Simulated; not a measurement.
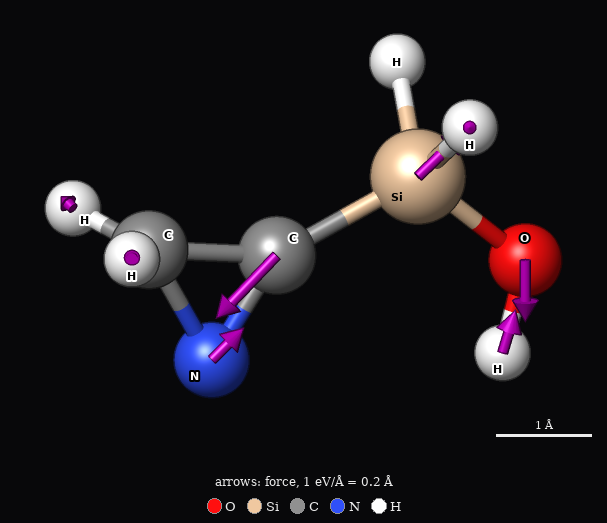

Starting geometry of C2H5NOSi with the computed forces as purple arrows. The picture is a ball-and-stick view, seen at a tilt.

The run was meant to prepare an end point of a later path (hydrogen shift) calculation, from a guessed geometry; whether the relaxed structure still is that end point isn't judged here.

These are results of an electronic-structure code, RKS PBE0/def2-mTZVP, not measurements. (no spin polarisation; force threshold 0.02 eV/Å; at most 50 steps)

Q: Is this structure relaxed? If not, where do the atoms go?

A: It isn't relaxed: the largest force vector, on a C atom, is 4.67 eV/Å. The final displacements follow the starting forces only in part (cosine between the two patterns 0.33). The atom that moves furthest after the best rigid fit is an H atom (0.30 Å). Largest moves by element: H 0.30 Å, O 0.23 Å, Si 0.11 Å, C 0.11 Å, N 0.06 Å. Some distances before and after: C–Si 1.727 → 1.868 Å, H–O 1.018 → 0.962 Å, C–N 1.305 → 1.261 Å, C–C 1.433 → 1.463 Å. Among the angles between lasting bonds that change: Si–C–N 146.9° → 140.0°, Si–C–C 147.8° → 153.4°, H–Si–H 104.9° → 110.4°. Among other motions, torsion angles change about O–Si by about 40°. After 12 accepted moves (15 points after the start) the energy has fallen by 47.3 kJ/mol. The largest force component goes from 3.1 to 0.012 eV/Å. The line search rejected the trial steps at points 8, 12, 14 of the run, counted from 0. The forces were under the threshold at step 13 (counted from 0), but the run went on from there. Cost: 55 s on 2 threads of Arm Neoverse V1, on a shared host, peak memory 0.25 GiB.
